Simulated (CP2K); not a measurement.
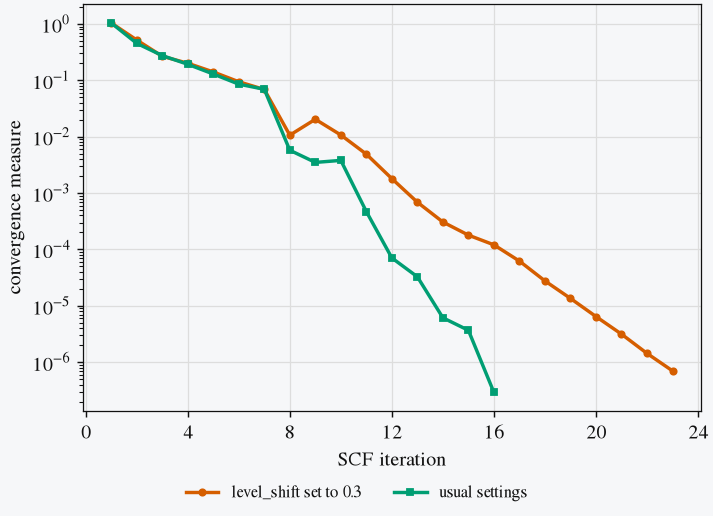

Two SCF runs that differ in one setting.
System: CH₃BiF₂ (SMILES [CH3][Bi]([F])[F]).
Method: RHF PM3 in CP2K 2026.2.

Question: Which runs converged, and in how many iterations?

Answer: “usual settings” converged in 16 iterations. “level_shift set to 0.3” converged in 23 iterations. A level shift pushes the empty orbitals up, which shortens each step: safer, but slower. Both end at the same energy within 1 meV.

Run times: two timed runs behind this (inputs of 7 atoms) needed 0.47 s of wall time each, on one thread of Arm Neoverse N1. The hosts were shared with other jobs, which can slow a run.
